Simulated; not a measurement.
# Dielectric response of SrZrO3 (001), SrO faces films

How well do thin perovskite SrZrO3 (001), SrO faces films screen a perpendicular field?

Calculated with an electronic-structure code; plane-wave DFT, PBE, built-in PAW, in the first sound run; inputs show where later runs differ.

### Step 1. Set-up

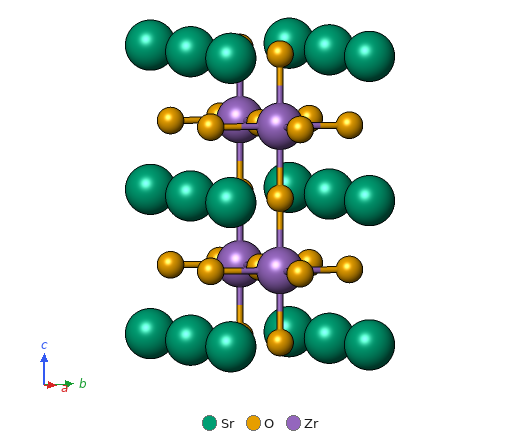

The cell as given, from the side, with the c axis up (strontium teal, oxygen orange, zirconium purple). 2×1×1 cells are drawn. Some periodic images of atoms are drawn too.

The cell holds 12 atoms: 3 Sr, 7 O and 2 Zr. Its edges and angles: a = 4.100 Å, b = 4.100 Å, c = 26.200 Å, α = 90.0°, β = 90.0°, γ = 90.0°. It derives from SrZrO3 (perovskite SrZrO3). Vacuum lies along c.

### Step 2. Relaxation, 12 atoms, units 2

The structure is relaxed first, because levels and dipoles at a surface follow the positions of the outer atoms.

input.yaml

```yaml
crystal:
  lattice:
    - [4.1, 0.0, 0.0]
    - [0.0, 4.1, 0.0]
    - [0.0, 0.0, 26.2]
  atoms:
    - { symbol: Sr, position: [0.0, 0.0, 0.3435114504] }
    - { symbol: O, position: [0.5, 0.5, 0.3435114504] }
    - { symbol: Zr, position: [0.5, 0.5, 0.4217557252] }
    - { symbol: O, position: [0.0, 0.5, 0.4217557252] }
    - { symbol: O, position: [0.5, 0.0, 0.4217557252] }
    - { symbol: Sr, position: [0.0, 0.0, 0.5] }
    - { symbol: O, position: [0.5, 0.5, 0.5] }
    - { symbol: Zr, position: [0.5, 0.5, 0.5782442748] }
    - { symbol: O, position: [0.0, 0.5, 0.5782442748] }
    - { symbol: O, position: [0.5, 0.0, 0.5782442748] }
    - { symbol: Sr, position: [0.0, 0.0, 0.6564885496] }
    - { symbol: O, position: [0.5, 0.5, 0.6564885496] }
kpoints:
  mp_grid: { grid: [6, 6, 1] }
hamiltonian:
  xc: pbe
scf:
  occupations: { method: fixed }
  convergence: { dr2_threshold: 1.0e-09 }
efield:
  axis: 3
  dipole_correction: true
  ramp_position: 0.97
  ramp_width: 0.06
relax:
  f_tol: 0.003
  max_steps: 100
output:
  write_potential: true
  write_density: true
  volumetric_format: npy
```

Command:

```bash
$ dft run input.yaml --threads 4 --pin off --max-ram 16384MiB --backend cpu --events-out ev --progress --plain --runs-dir out
```

Numbers of over 12 decimals in the logs are rounded to 6 here.

Output:

```text
Engine: dft, aarch64-unknown-linux-gnu
Pseudopotentials: kind: paw
Pseudopotential: Sr, paw, valence charge 10, recommended cutoff 420 eV (normal), Sr.paw
Pseudopotential: O, paw, valence charge 6, recommended cutoff 420 eV (normal), O.paw
Pseudopotential: Zr, paw, valence charge 12, recommended cutoff 420 eV (normal), Zr.paw
Functional definition: PBE
  parameter kappa = 0.804
  parameter beta = 0.066725
  exchange = pbe_x(kappa = kappa, mu = beta*pi^2/3)
  correlation = pbe_c(beta = beta)
Crystal: 12 atoms, lattice volume = 440.422 Å³
Basis set: ecut = 420 eV, 8591 PW (Γ), exchange–correlation on 60×60×360 points (8 copies of the dense FFT grid, shifted against one another)
Bands: 60, of which v1, the nominal top of the filled ones, is band 48 counted from 1 (47 counted from 0)
Symmetry: 8 space group operations
k-points: 10 of 36
Non-local potential: Sr, projectors of the file, l = 0: 3, l = 1: 2, l = 2: 2
Non-local potential: O, projectors of the file, l = 0: 2, l = 1: 2, l = 2: 1
Non-local potential: Zr, projectors of the file, l = 0: 3, l = 1: 2, l = 2: 2, l = 3: 2
PAW form: soft (Blöchl's): semilocal exchange-correlation on the pseudo side does not see the compensation charge
PAW one-centre angular grid: Sr, 110 points (default); XC on 64 Gauss nodes
PAW one-centre angular grid: O, 110 points (default); XC on 64 Gauss nodes
PAW one-centre angular grid: Zr, 590 points (default); XC on 64 Gauss nodes
Initial density: superposition of atomic densities (neutral atoms: chi_scale 0, normalization atom), corrected by the library's trained network
Initial wavefunctions: pseudopotential atomic-orbital guess
Functional: x = pbe(κ = 0.804, μ = 0.219515), c = pbe(β = 0.066725)
SCF iter   1: F=—  HF=-22990.783018 eV  |F-HF|=—  |Δ(HF+E_count)|=         —  Δρ=1.18e-3  dr2=1.01e-2  ethr=1.77e-3  p=0.000 e·Å  D=5.07e-14 V/Å  ΔV_dip=-0.00 eV  dr2_dipole=3.33e-11  V_vac-E_F(+/−)=3.55/3.55 eV  ⟨swp⟩=5.9  Hψ=2459  notcnv=0  defer=89
efield: sawtooth ramp at fractional position 0.9700 (set: `efield.ramp_position`, or a place that a band, a saddle search or an elastic batch's reference lends), width 0.0600; the density the first Hamiltonian is built on has a dipole p = 0.000 e·Å; the dipole correction subtracts the counter field D = 5.07e-14 V/Å, which shifts the + side's vacuum level by -0.00 eV against the − side's; the planar-averaged density in the ramp window peaks in size at 1.3e-5 e/Å³
preconditioner: auto → Resta (q_TF=auto, 2.117 Å⁻¹)  ε∞=2.4  [insulator: Δε(μ)=2.094 eV  Ē_g=12.727 eV  n_scr=68 (ndim 8)  ℏωp=15.2 eV  f_vac=0.568  ε∞_Penn≈2.4  vacuum switching on, ρ_ref=1.2e-2 e/Å³]
SCF iter   2: F=—  HF=-22990.788222 eV  |F-HF|=—  |Δ(HF+E_count)|=   5.20e-3  Δρ=8.00e-4  dr2=2.83e-3  ethr=1.05e-5  p=0.000 e·Å  D=1.41e-6 V/Å  ΔV_dip=-0.00 eV  dr2_dipole=2.22e-11  V_vac-E_F(+/−)=3.43/3.43 eV  ⟨swp⟩=4.0  Hψ=1370  notcnv=0  defer=100
density mixer auto → msr1: gapped (density of states about μ 0.06 of a free-electron gas's, 68 screened modes)
SCF iter   3: F=—  HF=-22990.789310 eV  |F-HF|=—  |Δ(HF+E_count)|=   1.09e-3  Δρ=4.33e-4  dr2=1.08e-3  ethr=2.95e-6  p=-0.000 e·Å  D=-1.88e-7 V/Å  ΔV_dip=0.00 eV  dr2_dipole=3.74e-11  V_vac-E_F(+/−)=3.37/3.37 eV  ⟨swp⟩=3.0  Hψ=878  notcnv=0  defer=100
SCF iter   4: F=—  HF=-22990.789504 eV  |F-HF|=—  |Δ(HF+E_count)|=   1.94e-4  Δρ=1.18e-4  dr2=7.58e-5  ethr=1.13e-6  p=-0.000 e·Å  D=-1.80e-6 V/Å  ΔV_dip=0.00 eV  dr2_dipole=8.67e-11  V_vac-E_F(+/−)=3.31/3.31 eV  ⟨swp⟩=3.0  Hψ=823  notcnv=0  defer=100
SCF iter   5: F=—  HF=-22990.789531 eV  |F-HF|=—  |Δ(HF+E_count)|=   2.63e-5  Δρ=7.35e-5  dr2=2.23e-5  ethr=7.90e-8  p=0.000 e·Å  D=7.86e-8 V/Å  ΔV_dip=-0.00 eV  dr2_dipole=2.07e-12  V_vac-E_F(+/−)=3.29/3.29 eV  ⟨swp⟩=2.0  Hψ=823  notcnv=0  defer=100
SCF iter   6: F=—  HF=-22990.789516 eV  |F-HF|=—  |Δ(HF+E_count)|=   1.45e-5  Δρ=1.62e-5  dr2=1.36e-6  ethr=2.32e-8  p=0.000 e·Å  D=3.44e-7 V/Å  ΔV_dip=-0.00 eV  dr2_dipole=2.95e-12  V_vac-E_F(+/−)=3.29/3.29 eV  ⟨swp⟩=2.0  Hψ=782  notcnv=0  defer=97
SCF iter   7: F=—  HF=-22990.789853 eV  |F-HF|=—  |Δ(HF+E_count)|=   3.37e-4  Δρ=6.40e-6  dr2=1.89e-7  ethr=1.41e-9  p=-0.000 e·Å  D=-1.38e-7 V/Å  ΔV_dip=0.00 eV  dr2_dipole=5.02e-13  V_vac-E_F(+/−)=3.29/3.29 eV  ⟨swp⟩=2.0  Hψ=953  notcnv=0  defer=95
SCF iter   8: F=—  HF=-22990.789853 eV  |F-HF|=—  |Δ(HF+E_count)|=   4.35e-7  Δρ=1.76e-6  dr2=1.29e-8  ethr=1.97e-10  p=0.000 e·Å  D=5.46e-8 V/Å  ΔV_dip=-0.00 eV  dr2_dipole=1.56e-13  V_vac-E_F(+/−)=3.29/3.29 eV  ⟨swp⟩=2.1  Hψ=802  notcnv=0  defer=95
SCF iter   9: F=—  HF=-22990.789853 eV  |F-HF|=—  |Δ(HF+E_count)|=   2.69e-8  Δρ=1.42e-6  dr2=7.94e-9  ethr=1.35e-11  p=-0.000 e·Å  D=-6.02e-8 V/Å  ΔV_dip=0.00 eV  dr2_dipole=2.18e-13  V_vac-E_F(+/−)=3.29/3.29 eV  ⟨swp⟩=2.0  Hψ=911  notcnv=0  defer=95
SCF iter  10: F=-22990.789853 eV  HF=-22990.789853 eV  |F-HF|=3.20e-10  |Δ(HF+E_count)|=  9.60e-10  Δρ=2.37e-7  dr2=2.15e-10  ethr=1.04e-12  p=0.000 e·Å  D=3.19e-9 V/Å  ΔV_dip=-0.00 eV  dr2_dipole=4.45e-15  V_vac-E_F(+/−)=3.29/3.29 eV  ⟨swp⟩=7.6  Hψ=4045  notcnv=0
SCF 1 converged in 10 iterations: F = -22990.789853 eV  dr2 = 2.15e-10
  greatest PAW one-centre occupation: 0.995 electrons in one spin orbital (limit 2), on the Zr atom at site 2 (counted from 0), in its partial waves of l = 0
relax step   1: F+E_penalty+E_count = -22990.78985326 eV  Δ(F+E_penalty+E_count) = +0.000e0 eV  max|allowed force component| = 1.707e0 eV/Å  Δτ_max = 0.0000 Å  (10 SCF iters, accepted)
Initial density: handed on by an earlier stage of this run
Initial wavefunctions: those handed on with the density
iter 1 solved again at ethr=6.80e-4 eV; its pass at ethr=3.10e-3 eV (dr2=6.52e-1 eV) is discarded
SCF iter   1: F=—  HF=-22991.352844 eV  |F-HF|=—  |Δ(HF+E_count)|=         —  Δρ=6.40e-3  dr2=6.63e-1  ethr=6.80e-4  p=0.000 e·Å  D=3.19e-9 V/Å  ΔV_dip=-0.00 eV  dr2_dipole=9.41e-13  V_vac-E_F(+/−)=3.41/3.41 eV  ⟨swp⟩=1.0  Hψ=2294  notcnv=0  defer=87
efield: sawtooth ramp at fractional position 0.9700 (set: `efield.ramp_position`, or a place that a band, a saddle search or an elastic batch's reference lends), width 0.0600; the density the first Hamiltonian is built on has a dipole p = 0.000 e·Å; the dipole correction subtracts the counter field D = 3.19e-9 V/Å, which shifts the + side's vacuum level by -0.00 eV against the − side's; the planar-averaged density in the ramp window peaks in size at 4.3e-6 e/Å³
[...]
relax step   4: F+E_penalty+E_count = -22991.26133528 eV  Δ(F+E_penalty+E_count) = -1.251e-2 eV  max|allowed force component| = 7.155e-2 eV/Å  Δτ_max = 0.0225 Å  (9 SCF iters, accepted)
[...]
relax step   5: F+E_penalty+E_count = -22991.26282155 eV  Δ(F+E_penalty+E_count) = -1.486e-3 eV  max|allowed force component| = 5.841e-2 eV/Å  Δτ_max = 0.0075 Å  (9 SCF iters, accepted)
[...]
relax step   6: F+E_penalty+E_count = -22991.26396861 eV  Δ(F+E_penalty+E_count) = -1.147e-3 eV  max|allowed force component| = 2.848e-2 eV/Å  Δτ_max = 0.0110 Å  (9 SCF iters, accepted)
SCF iter   1: F=—  HF=-22991.263744 eV  |F-HF|=—  |Δ(HF+E_count)|=         —  Δρ=9.30e-5  dr2=1.61e-4  ethr=9.43e-7  p=-0.000 e·Å  D=-2.27e-7 V/Å  ΔV_dip=0.00 eV  dr2_dipole=8.20e-13  V_vac-E_F(+/−)=4.42/4.42 eV  ⟨swp⟩=2.2  Hψ=998  notcnv=0  defer=99
efield: sawtooth ramp at fractional position 0.9700 (set: `efield.ramp_position`, or a place that a band, a saddle search or an elastic batch's reference lends), width 0.0600; the density the first Hamiltonian is built on has a dipole p = -0.000 e·Å; the dipole correction subtracts the counter field D = -2.27e-7 V/Å, which shifts the + side's vacuum level by +0.00 eV against the − side's; the planar-averaged density in the ramp window peaks in size at 5.4e-6 e/Å³
preconditioner: auto → Resta (q_TF=auto, 2.117 Å⁻¹)  ε∞=2.3  [insulator: Δε(μ)=3.158 eV  Ē_g=13.125 eV  n_scr=68 (ndim 8)  ℏωp=15.2 eV  f_vac=0.572  ε∞_Penn≈2.3  vacuum switching on, ρ_ref=1.2e-2 e/Å³]
SCF iter   2: F=—  HF=-22991.263703 eV  |F-HF|=—  |Δ(HF+E_count)|=   4.17e-5  Δρ=6.71e-5  dr2=1.83e-5  ethr=1.68e-7  p=-0.000 e·Å  D=-4.02e-8 V/Å  ΔV_dip=0.00 eV  dr2_dipole=6.04e-14  V_vac-E_F(+/−)=4.42/4.42 eV  ⟨swp⟩=2.0  Hψ=890  notcnv=0  defer=84  κ⁻¹=1.0e0(r=1)
density mixer auto → broyden: gapped, where msr1 would fit the directions that read negative (density of states about μ 0.01 of a free-electron gas's, 68 screened modes)
SCF iter   3: F=—  HF=-22991.263693 eV  |F-HF|=—  |Δ(HF+E_count)|=   9.57e-6  Δρ=3.76e-5  dr2=6.66e-6  ethr=1.91e-8  p=0.000 e·Å  D=9.34e-9 V/Å  ΔV_dip=-0.00 eV  dr2_dipole=5.03e-15  V_vac-E_F(+/−)=4.42/4.42 eV  ⟨swp⟩=2.0  Hψ=858  notcnv=0  defer=78  κ⁻¹=1.5e-1(r=2)
SCF iter   4: F=—  HF=-22991.264035 eV  |F-HF|=—  |Δ(HF+E_count)|=   3.42e-4  Δρ=1.13e-5  dr2=3.37e-7  ethr=6.94e-9  p=0.000 e·Å  D=2.84e-8 V/Å  ΔV_dip=-0.00 eV  dr2_dipole=6.48e-18  V_vac-E_F(+/−)=4.42/4.42 eV  ⟨swp⟩=2.0  Hψ=770  notcnv=0  defer=68  κ⁻¹=5.8e-3(r=3)
SCF iter   5: F=—  HF=-22991.264035 eV  |F-HF|=—  |Δ(HF+E_count)|=   1.59e-8  Δρ=4.27e-6  dr2=4.87e-8  ethr=3.51e-10  p=0.000 e·Å  D=3.03e-8 V/Å  ΔV_dip=-0.00 eV  dr2_dipole=1.08e-16  V_vac-E_F(+/−)=4.42/4.42 eV  ⟨swp⟩=2.0  Hψ=789  notcnv=0  defer=68  κ⁻¹=1.1e-3(r=4)
SCF iter   6: F=—  HF=-22991.264035 eV  |F-HF|=—  |Δ(HF+E_count)|=   1.52e-9  Δρ=1.71e-6  dr2=6.46e-9  ethr=5.07e-11  p=0.000 e·Å  D=3.23e-8 V/Å  ΔV_dip=-0.00 eV  dr2_dipole=1.09e-17  V_vac-E_F(+/−)=4.42/4.42 eV  ⟨swp⟩=2.0  Hψ=872  notcnv=0  defer=68  κ⁻¹=6.2e-5(r=5)
SCF iter   7: F=-22991.264035 eV  HF=-22991.264035 eV  |F-HF|=2.98e-10  |Δ(HF+E_count)|=   2.05e-9  Δρ=3.44e-7  dr2=3.07e-10  ethr=1.04e-12  p=0.000 e·Å  D=3.19e-8 V/Å  ΔV_dip=-0.00 eV  dr2_dipole=1.10e-16  V_vac-E_F(+/−)=4.42/4.42 eV  ⟨swp⟩=9.0  Hψ=3951  notcnv=0
SCF 7 converged in 7 iterations: F = -22991.264035 eV  dr2 = 3.07e-10
relax step   7: F+E_penalty+E_count = -22991.26403507 eV  Δ(F+E_penalty+E_count) = -6.646e-5 eV  max|allowed force component| = 2.195e-3 eV/Å  Δτ_max = 0.0012 Å  (7 SCF iters, accepted)
NSCF: frozen V_eff on 10 k-points
the band table was solved once a step of the walk had ended and its energy, with any forces and stress, was formed, with the checks that follow a solve (3846 applications of the Hamiltonian). They found nothing against the state; the energy, forces and stress were not computed again (output.eigenvalues in the input reference)
WARN: The output density's exchange-correlation potential varies sharply where the density is thin. Do not read a vacuum level from v_tot or v_xc, or from such a field of the output density. On a cell that repeats whose density bears no net charge and no dipole along the vacuum's axis use v_es (v_loc + v_h of the components); under efield.dipole_correction with no amplitude use v_es + v_field, which holds any externa [...]
SCF converged after 7 iterations
Stability not checked: this state was not tested for a lower state beside it, because the mixer in use, unlike msr1, does not test its closes by its own steps (another_mixer; see scf.mixing.algorithm and scf.lower_state_search)
Free energy (F): -22991.264035 eV
Harris-Foulkes:  -22991.264035 eV  (|F-HF|=2.98e-10)
Internal energy: -22991.264035 eV  (E = F + TS)
E sigma→0 (E₀):  -22991.264035 eV
Fermi energy:    0.957240 eV
Dipole field:    D = 0.000000 V/Å  (p = 0.000000 e·Å, saw-weighted, corrected)
Work function:   Φ+ = 4.4244 eV   Φ− = 4.4244 eV
Levels:          The Fermi level and band energies are counted from a zero that moves with the ramp; work functions are not
--- Per-component energies (eV) ---
  E_band       = -1173.387049
  E_kinetic    = 2637.704385
  E_local      = -90915.267707  (includes V_loc(G=0)·N_el)
  E_nonlocal   = 1090.726898
  E_hartree    = 44039.853632
  E_xc         = -1368.874846
  E_vxc        = -1538.671326  (∫ρ·V_xc dr)
  E_paw        = -15094.683262  (= ΣΔE_a)
  E_vpaw       = -527.604424  (= ΣTr[D̂ρ^β])
  E_aug_tail   = 0.017247  (compensation charges beyond the density's cutoff)
  E_efield     = 0.000000  (sawtooth field / dipole correction)
  E_vefield    = -0.000000  (∫n·V_field dr)
  E_ewald      = 36619.259618
  E_smearing   = -0.000000  (= −TS)
  E_closure    = -0.000000  (closes the sum)
  Σ components = -22991.264035   (vs F -22991.264035, Δ=0.00e0)
--- Forces (eV/Å), atoms counted from 1 ---
  atom   1  Sr     0.00000000    -0.00000000     0.00174146
  atom   2  O      0.00000000     0.00000000     0.00219518
  atom   3  Zr    -0.00000000     0.00000000    -0.00084770
  atom   4  O      0.00000000     0.00000000    -0.00011559
  atom   5  O     -0.00000000     0.00000000    -0.00011559
  atom   6  Sr    -0.00000000     0.00000000    -0.00000005
  atom   7  O     -0.00000000    -0.00000000    -0.00000176
  atom   8  Zr     0.00000000    -0.00000000     0.00084813
  atom   9  O     -0.00000000    -0.00000000     0.00011633
  atom  10  O      0.00000000    -0.00000000     0.00011633
  atom  11  Sr    -0.00000000     0.00000000    -0.00174227
  atom  12  O     -0.00000000    -0.00000000    -0.00219463
  max |Σ_I F_I| component: 1.65e-7 eV/Å
--- Band table (eV; the first three rows and the last of 10) ---
  k-point 0: bands = [... 44 lower, 0.4341, 0.7053, 0.7053, 0.8669, 4.1167, 4.2365, 4.2490, 4.3795, ... 8 higher]
  k-point 1: bands = [... 44 lower, 0.4433, 0.4628, 0.6499, 0.9372, 4.3959, 4.4695, 4.8578, 4.9795, ... 8 higher]
  k-point 2: bands = [... 44 lower, 0.4820, 0.5588, 0.7751, 0.9299, 5.0632, 5.0935, 5.2957, 6.1053, ... 8 higher]
  k-point 9: bands = [... 44 lower, 0.5626, 0.8553, 0.8553, 0.8592, 6.4873, 6.4873, 6.5714, 6.5714, ... 8 higher]
--- Relaxed structure (7 steps of the walk, 7 accepted, 0 SCFs on fresh bases) ---
  F+E_penalty+E_count = -22991.26403507 eV   max|allowed force component| = 2.195e-3 eV/Å
  atoms:
    - { symbol: Sr, position: [6.975900545571091e-18, 0, 0.349130] }
    - { symbol: O, position: [0.5, 0.5, 0.339073] }
    - { symbol: Zr, position: [0.5, 0.5, 0.417906] }
    - { symbol: O, position: [-2.8584163249157793e-18, 0.5, 0.419453] }
    - { symbol: O, position: [0.5, 0, 0.419453] }
    - { symbol: Sr, position: [0, 0, 0.500000] }
    - { symbol: O, position: [0.5, 0.5, 0.500000] }
    - { symbol: Zr, position: [0.5, 0.5, 0.582094] }
    - { symbol: O, position: [2.8584094588491854e-18, 0.5, 0.580547] }
    - { symbol: O, position: [0.5, 0, 0.580547] }
    - { symbol: Sr, position: [-6.975894029870443e-18, 0, 0.650870] }
    - { symbol: O, position: [0.5, 0.5, 0.660927] }
```

The job ended after 44 s (4 threads of Arm Neoverse V1, shared host; peak memory 0.95 GiB).

Relaxation path:

```csv
step,energy less that of the first step (eV),largest force component (eV/Å)
1,0.0000,1.7065
2,-0.4294,0.7725
3,-0.4590,0.4981
4,-0.4715,0.0716
5,-0.4730,0.0584
6,-0.4741,0.0285
7,-0.4742,0.0022
```

The run keeps the 8 symmetry operations that it works with, so distortions that break them were not tested.

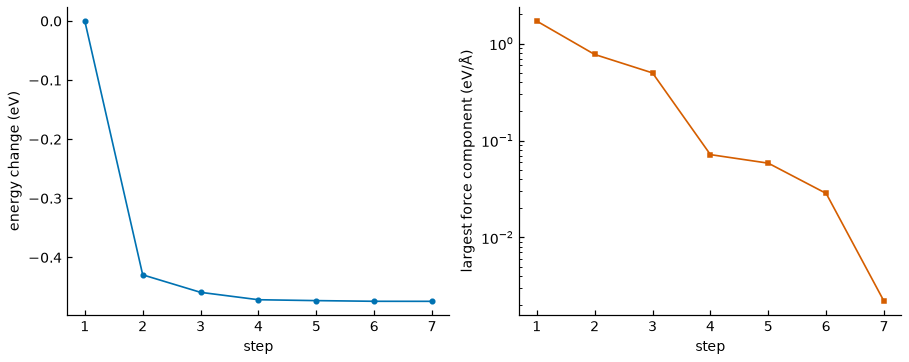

Energy and largest force along the relaxation.

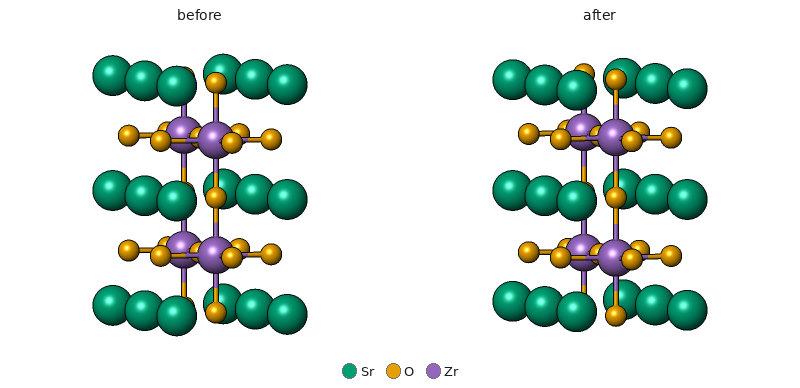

The structure before and after the relaxation, drawn at the same scale.

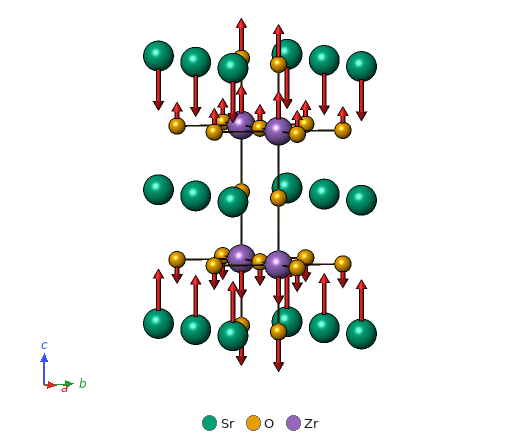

Displacements in the relaxation, exaggerated; the longest in the cell stands for 0.15 Å. 2×1×1 cells are drawn. Some periodic images of atoms are drawn too.

The atoms that moved most (Å):

```
atom     dx     dy      dz  length
 Sr1  0.000  0.000   0.147   0.147
Sr11  0.000  0.000  -0.147   0.147
 O12  0.000  0.000   0.116   0.116
  O2  0.000  0.000  -0.116   0.116
 Zr3  0.000  0.000  -0.101   0.101
 Zr8  0.000  0.000   0.101   0.101
  O4  0.000  0.000  -0.060   0.060
  O5  0.000  0.000  -0.060   0.060
```

This step gave:

- gap on the k-mesh: 3.159 eV
- dipole along the normal: 1.01e-7 e·Å
- ionisation energy, upper face: 4.424 eV
- electron affinity, upper face: 1.265 eV

Running mean over 4.1 Å of the planar mean; the ramp of the sawtooth is left out. Table of electron's electrostatic potential energy less the highest filled level by z:

| z (Å) | electron's electrostatic potential energy less the highest filled level (eV) |
| --- | --- |
| 4 | 4.42 |
| 6 | 4.27 |
| 8 | -0.772 |
| 10 | -5.94 |
| 12 | -6.01 |
| 14 | -5.90 |
| 16 | -6.03 |
| 18 | -1.08 |
| 20 | 4.15 |
| 22 | 4.42 |

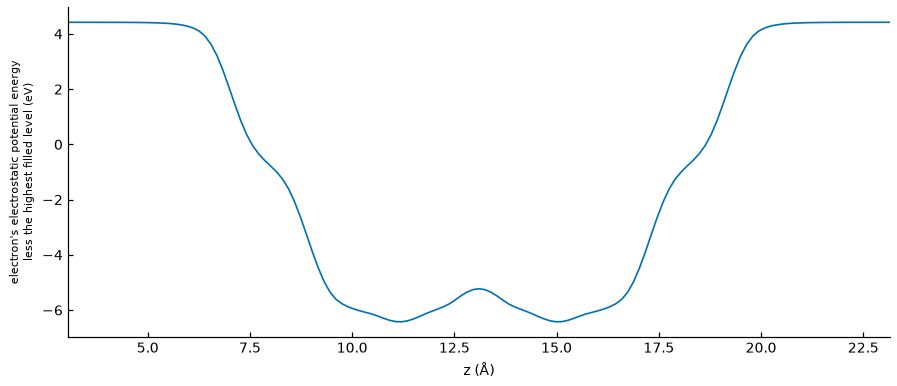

Electron's electrostatic potential energy less the highest filled level against z.

The relaxation took 7 steps and lowered the energy by 0.47 eV; the largest force on the free atoms ends at 0.0022 eV/Å.

The gap is 3.16 eV, with the valence edge 4.42 eV and the conduction edge 1.26 eV under the upper vacuum level.

(Continued in part 2 of 7.)

[Logs are printed without paths, hosts, clocks, repeated set-up lines and the standing remarks that a program may print on its own settings, such as how far it seeks lower states.]

[Hosts, paths, dates, database ids (printed as entryN), source tags and the programs' standing remarks are cut or masked in the printed files.]

[Maps of the electrostatic potential energy from the program leave out the sawtooth potential of an applied field or a dipole correction, so their vacuum need not be flat; planar profiles and work functions include it.]
